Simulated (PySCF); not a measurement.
**Single-point calculation, with input and output: C$_{3}$H$_{11}$EuO (charge −1)**

C$_{3}$H$_{11}$EuO (Eu(CH3)3(H2O)-), charge −1, computed with RKS PBE0, Eu lcecp-0-SVP with ECP53, C def2-SVP, H def2-SVP, O def2-SVP; non-relativistic Hamiltonian with a scalar-relativistic core potential; density fitting (PySCF 2.14.0).

It belongs to a series of runs on one base structure; here: finer grid at the relaxed geometry.

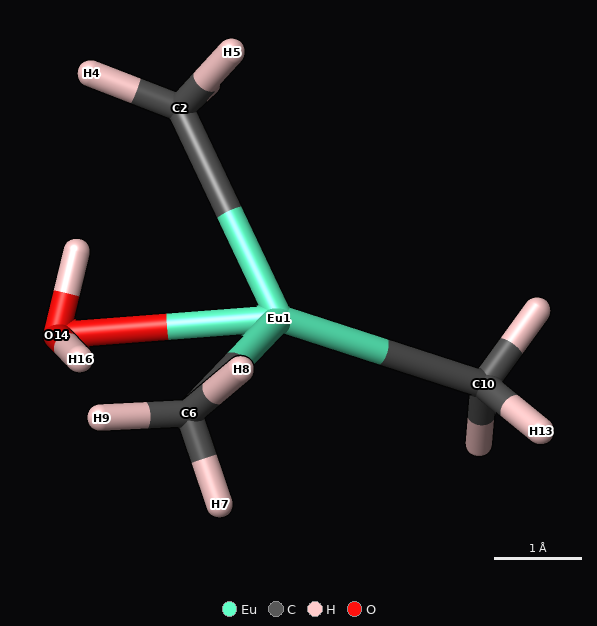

The input geometry (stick view, seen at a tilt; atoms are numbered from 1 in the order of the input). Sticks mark near contacts. Bond lengths as drawn: C–Eu 2.72 to 2.73 Å, C–H 1.11 to 1.12 Å, Eu–O 2.60 Å and H–O 1.00 Å.

The input:
```python
mol = gto.M(atom='''
Eu     0.32815    -0.32815    -0.22432
C      1.23679     1.91772     1.04130
H      2.01586     2.34113     0.36650
H      0.74777     2.80939     1.49090
H      1.80868     1.47444     1.88994
C     -1.91772    -1.23679     1.04130
H     -2.34113    -2.01586     0.36650
H     -1.47444    -1.80868     1.88994
H     -2.80939    -0.74777     1.49090
C      1.86510    -1.86510    -1.85703
H      1.72302    -1.72302    -2.95213
H      2.95828    -1.71436    -1.70237
H      1.71436    -2.95828    -1.70237
O     -1.50834     1.50834    -0.13238
H     -0.72602     1.83452     0.38976
H     -1.83452     0.72602     0.38976''',
    basis={'Eu': 'lcecp-0-SVP', 'C': 'def2-SVP', 'H': 'def2-SVP', 'O': 'def2-SVP'},
    ecp={'Eu': 'lcecp-0-SVP'},
    charge=-1, spin=0)
mf = dft.RKS(mol, xc='PBE0')
mf.grids.atom_grid = (75, 302)  # f atoms: at least (60, 302), unpruned
mf = mf.density_fit()  # Eu AutoAux, C def2-universal-JKFIT, H def2-universal-JKFIT, O def2-universal-JKFIT
mf.conv_tol = 1e-09; mf.max_cycle = 55
mf.kernel(dm0)
```

The script is an equivalent of the set-up of the self-consistent field. The run itself was carried out by a driver, which started from the orbitals of the step before it where there was one and computed the further properties.

Run on 4 threads of Intel Xeon @ 2.50GHz (Skylake/Cascade Lake), 189 GiB of memory available, shared host.

Command:
```bash
OMP_NUM_THREADS=4 python <driver script>
```

The program's output:
```
init E= -225.126842262365
  HOMO = -0.0365936502752069  LUMO = 0.108830482019105  gap/eV = 3.95719
cycle= 1 E= -225.126842265883  delta_E= -3.52e-09  |g|= 5.03e-05  |ddm|= 0.000365
  HOMO = -0.0365932073298671  LUMO = 0.108830208472916  gap/eV = 3.95717
cycle= 2 E= -225.126842265278  delta_E= 6.06e-10  |g|= 7.69e-05  |ddm|= 0.000114
  HOMO = -0.0365937180454102  LUMO = 0.108830209128485  gap/eV = 3.95719
cycle= 3 E= -225.126842266393  delta_E= -1.12e-09  |g|= 1.9e-06  |ddm|= 6.53e-05
  HOMO = -0.0365940316560837  LUMO = 0.108830164224589  gap/eV = 3.95719
cycle= 4 E= -225.126842266394  delta_E= -1.14e-12  |g|= 1.7e-06  |ddm|= 4.65e-06
  HOMO = -0.0365937230780215  LUMO = 0.108830206349918  gap/eV = 3.95719
Extra cycle  E= -225.126842266392  delta_E= 2.33e-12  |g|= 2.23e-06  |ddm|= 4.56e-06
converged SCF energy = -225.126842266392
```

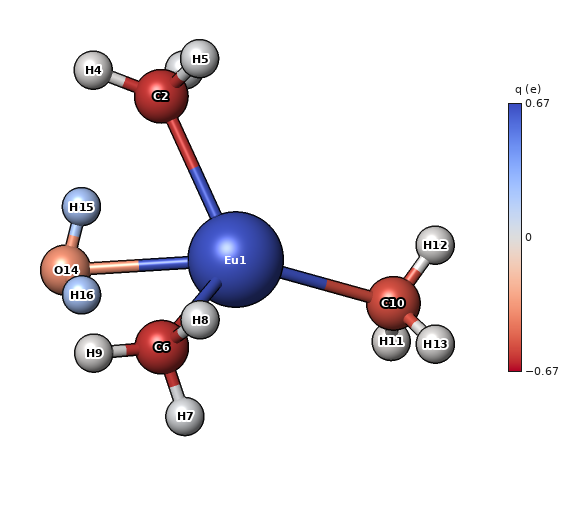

Mulliken charges, as the colour of each atom (ball-and-stick view, seen at a tilt; atoms are numbered from 1 in the order of the input; Mulliken charges depend strongly on the basis). By element: Eu +0.64, C −0.59 to −0.54, H −0.01 to +0.22 and O −0.35 e.

Summary:

```csv
quantity,value
outcome,converged
total energy,−225.126842 hartree
HOMO,−1.00 eV
LUMO,2.96 eV
largest force (length of the vector),0.017 eV/Å
wall time,59 s (CPU time 3.9 min)
peak memory,3 GiB
```
